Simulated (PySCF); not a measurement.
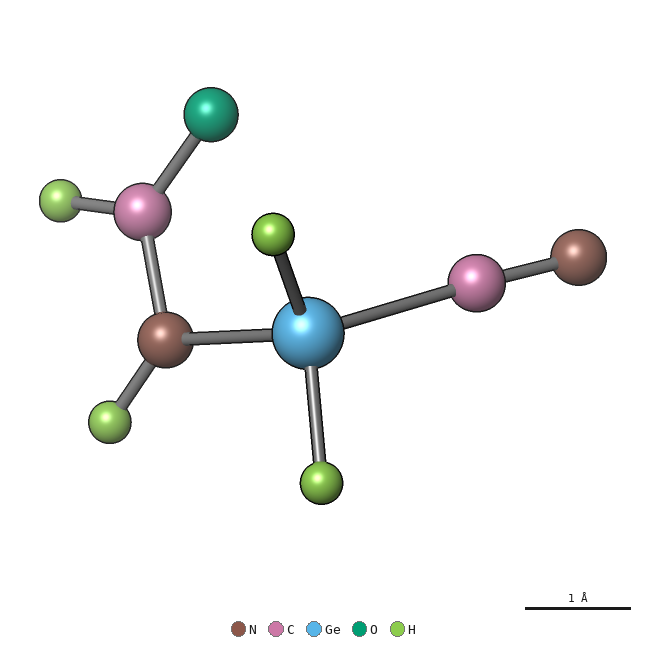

A ball-and-stick model of a molecule.

The computed structure is the end point of a GFN2-xTB optimisation. No frequency run is at hand to confirm it as a minimum.

Question: Which formula does it have?

Answer: C₂H₄GeN₂O, 10 atoms: 2 carbon, 4 hydrogen, 1 germanium, 2 nitrogen and 1 oxygen.

Question: How many sets of symmetry-equivalent atoms are there?

Answer: 10: 1 N, 1 C, 1 Ge, 1 N, 1 C, 1 O, 1 H, 1 H, 1 H, 1 H.

The parts below concern this one geometry. Atoms keep their numbers from picture to picture.

## Dipole moment

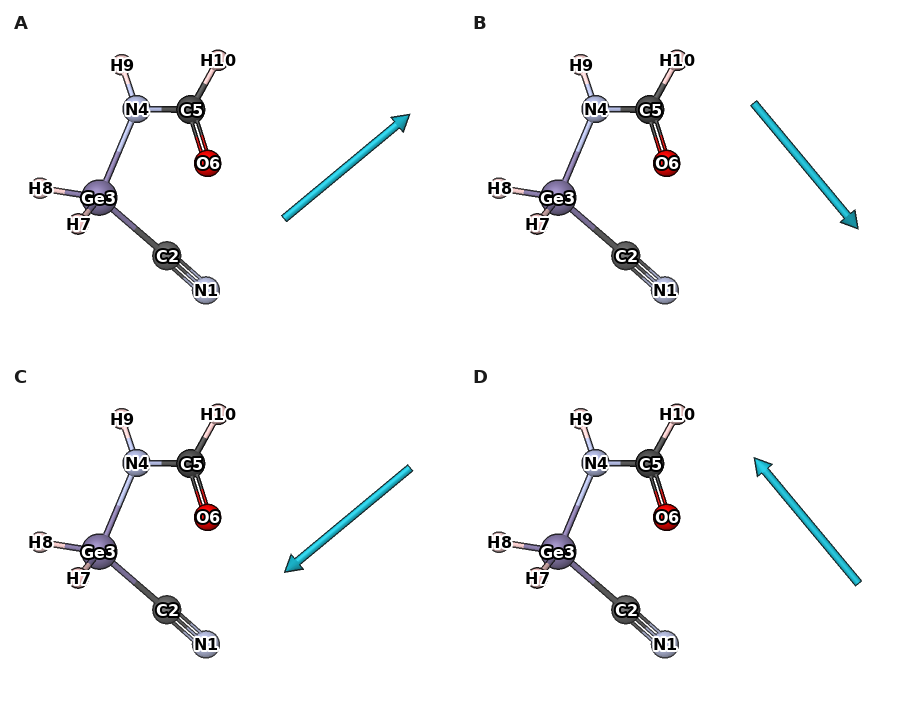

The same molecule four times, each with an arrow. No frequency run is at hand to confirm it as a minimum. Method: ωB97X-D/def2-SVPD, gas phase (PySCF 2.14.0).

Question: Which arrow points along the dipole moment, from the negative to the positive end?

Answer: D. The dipole moment is 5.92 D; it points from the side of N1 to the side of H9 (the outermost atoms at the two ends).

## Polarisability

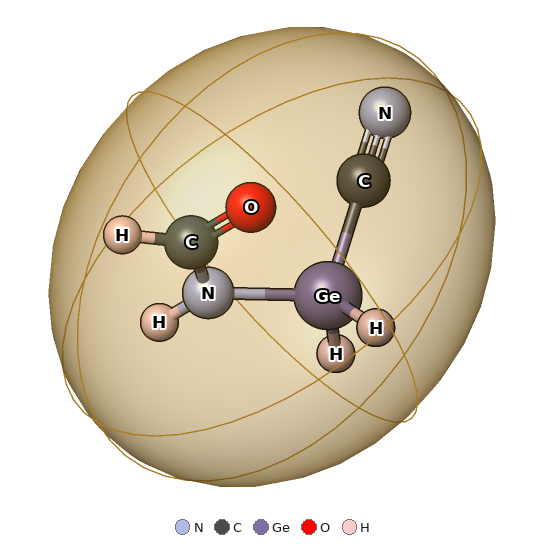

The ellipsoid shows the static dipole polarisability: its half-axes are proportional to the principal values. No frequency run is at hand to confirm it as a minimum. Computed with ωB97X-D/def2-SVPD (PySCF 2.14.0).

Question: Give the principal values, the mean and the anisotropy.

Answer: Principal values 55.1, 65.4, 71.3 bohr³; mean 63.9 bohr³ (9.47 Å³); anisotropy 14.2 bohr³, so the longest axis is 1.30 times the shortest.

## Excitation

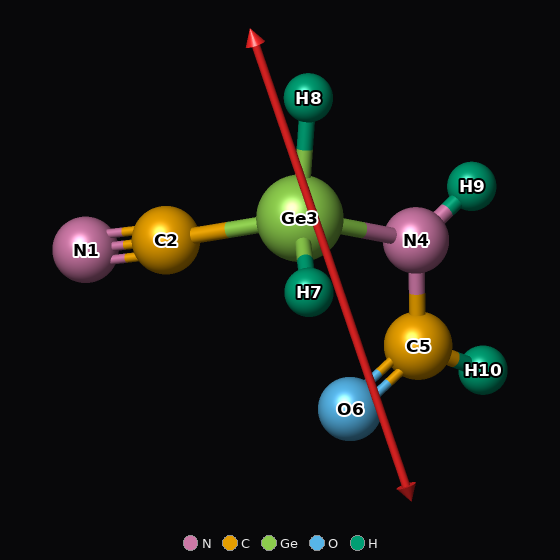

The double arrow shows the direction of the transition dipole to excited singlet state 5 (its length means nothing). No frequency run is at hand to confirm it as a minimum. Level of theory: TDDFT ωB97X-D/def2-SVPD, vertical, gas phase, core orbitals frozen in the response (PySCF 2.14.0).

Question: Where does the transition lie, and how strong is it?

Answer: 7.49 eV (165 nm), oscillator strength 0.079, of mixed character, with the largest part HOMO → LUMO (weight 0.34); transition dipole 1.67 D.

The geometry is semi-empirical. Around Ge such bond lengths and angles can be off by a tenth of an ångström or more and by several degrees, and values that hang on the shape move with them.

The TDDFT wB97X-D/def2-SVPD run behind this (10 atoms in its input) took 75 s of wall time on one thread of Intel Xeon at 2.5 GHz, with a peak memory of 0.71 GiB. The host was shared with other jobs, which can slow a run.
